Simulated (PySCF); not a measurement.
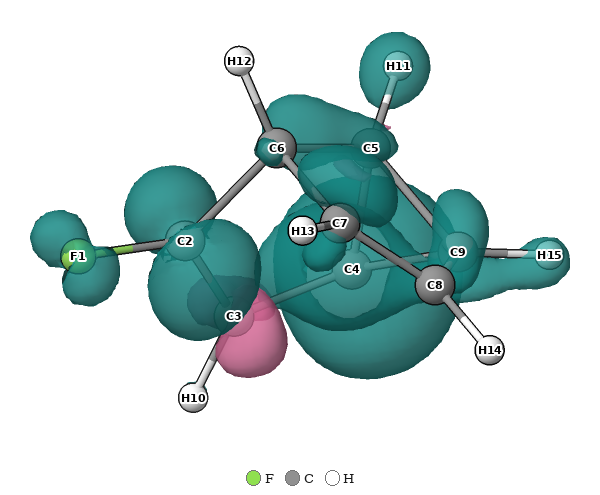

Figure. C$_{8}$H$_{6}$F (doublet). Isosurfaces of the spin density at +0.02 (teal) and −0.02 e/Å³ (pink), seen from one side.

Geometry: GFN2-xTB.

Level of theory: PySCF, UKS B3LYP, pcH-1 on C F H, non-relativistic, mean-field spin-orbit, GIAO.

```yaml
atoms:
  - { symbol: F, position_ang: [-1.9955, 1.9255, -0.0994] }
  - { symbol: C, position_ang: [-1.3764, 0.7395, -0.0354] }
  - { symbol: C, position_ang: [-1.4170, -0.1224, 0.9994] }
  - { symbol: C, position_ang: [-0.5578, -1.2270, 0.6841] }
  - { symbol: C, position_ang: [-0.0735, -1.1062, -0.7126] }
  - { symbol: C, position_ang: [-0.2985, 0.3752, -1.0309] }
  - { symbol: C, position_ang: [0.8977, 1.0310, -0.3656] }
  - { symbol: C, position_ang: [1.5108, 0.2088, 0.4876] }
  - { symbol: C, position_ang: [0.9292, -1.1396, 0.4265] }
  - { symbol: H, position_ang: [-1.9833, -0.0084, 1.9042] }
  - { symbol: H, position_ang: [-0.1292, -1.8676, -1.4709] }
  - { symbol: H, position_ang: [-0.4858, 0.6636, -2.0620] }
  - { symbol: H, position_ang: [1.1082, 2.0754, -0.5140] }
  - { symbol: H, position_ang: [2.3263, 0.4660, 1.1392] }
  - { symbol: H, position_ang: [1.5404, -2.0058, 0.6278] }
```

Which atoms carry the spin?

The unpaired spin (1 electron) lies mostly on C4 (about 0.6) and C2 (about 0.1), in electrons by Hirshfeld's partition.

Run time: the PySCF run behind this (15 atoms in its input) needed 1.7 min (wall time) on one thread of Arm Neoverse V2, with a peak memory of 1 GiB. The host was shared, so the time is rough.
